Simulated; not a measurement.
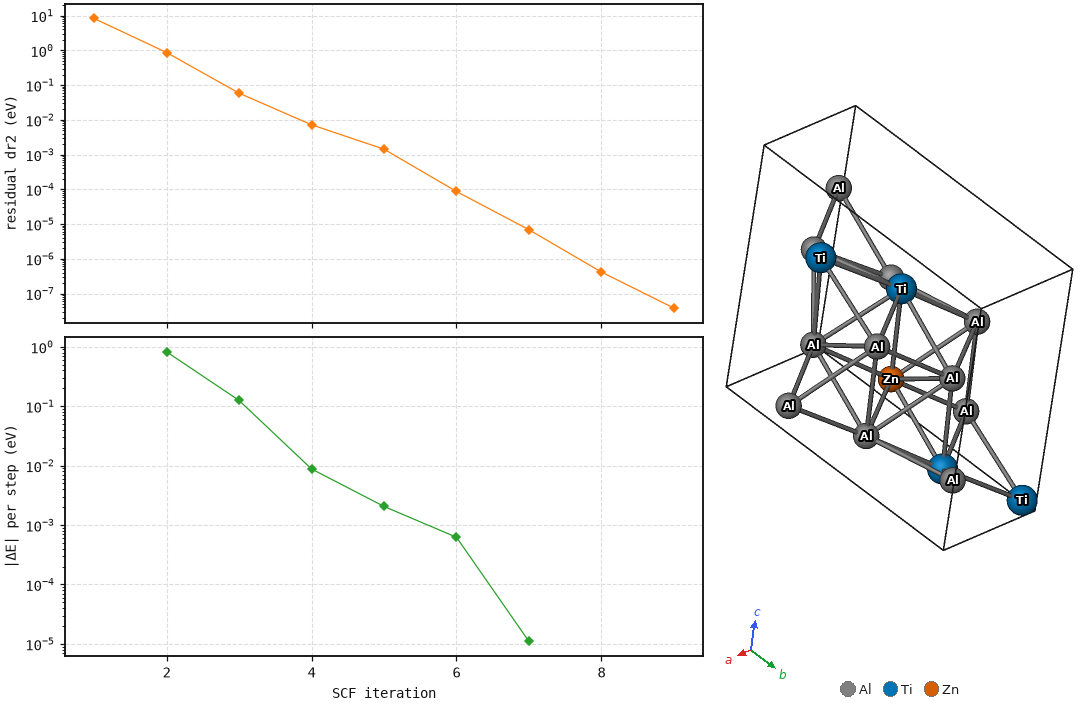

Beside the plot: the structure.

The plot shows the SCF iterations of a calculation: density residual dr2, step-to-step change of the Harris–Foulkes energy. Energy differences below 3 × 10⁻⁶ eV aren't drawn. The starting density is a sum of atomic densities corrected by a trained network.

Ti₄Al₁₁Zn (16 atoms in the cell), run with an electronic-structure code.

```
crystal:
  lattice:
    - [-4.000233, 4.586123, -3.971869]
    - [3.895103, 4.603452, 4.102234]
    - [3.508191, -4.71032, -3.46346]
  atoms:
    - { symbol: Al, position: [0.1637347383, 0.0414133061, 0.7130237078] }
    - { symbol: Al, position: [0.4560285854, 0.0812655651, 0.5340628196] }
    - { symbol: Al, position: [0.201033767, 0.3278521589, 0.5429281299] }
    - { symbol: Al, position: [0.4138808649, 0.7853638816, 0.7050761346] }
    - { symbol: Al, position: [0.9556622881, 0.5798190808, 0.5518708934] }
    - { symbol: Al, position: [0.8034103799, 0.9239558425, 0.2063576488] }
    - { symbol: Al, position: [0.5443736869, 0.1717037238, 0.2155669145] }
    - { symbol: Al, position: [0.6989750236, 0.8198587162, 0.5405698269] }
    - { symbol: Al, position: [0.0499039906, 0.6700902611, 0.1969750658] }
    - { symbol: Al, position: [0.8426082591, 0.2140272392, 0.0404432193] }
    - { symbol: Al, position: [0.5859846136, 0.462818521, 0.0423722235] }
    - { symbol: Ti, position: [0.9101661118, 0.2746723464, 0.7051590593] }
    - { symbol: Ti, position: [0.6559819564, 0.5378183539, 0.7132927212] }
    - { symbol: Ti, position: [0.0880396693, 0.9720919526, 0.0396010799] }
    - { symbol: Ti, position: [0.3503493173, 0.7159431227, 0.0386655305] }
    - { symbol: Zn, position: [0.2996848258, 0.4280505291, 0.2071288887] }
basis:
  ecutwfc: 420
kpoints:
  mp_grid: { grid: [1, 1, 1] }
hamiltonian:
  xc: pbesol
scf:
  occupations: { method: gaussian, width: 0.1 }
  max_iter: 80
output:
  forces: true
  eigenvalues: true
  stress: true
```

Launched with:
```bash
dft run input.yaml --threads 4 --pin off --max-ram 9216MiB --backend cpu --events-out ev --progress --plain --runs-dir out
```

> Was self-consistency reached?

It converged, after 9 iterations. The residual falls at every step.

> Read the residual at the first and at the last step drawn.

It starts near 8 and ends near 4 × 10⁻⁸ eV.

> Is anything amiss with this input?

The input holds a fault (one k-point for a small cell). The SCF closed all the same, which doesn't make the results meaningful for the real system.

Cost: the run behind this (16 atoms in its input) took 0.73 s (wall time) on 4 threads of Intel Xeon 6975P-C (Granite Rapids), with a peak memory of 0.44 GiB. The host was shared with other jobs. The program was a development build.
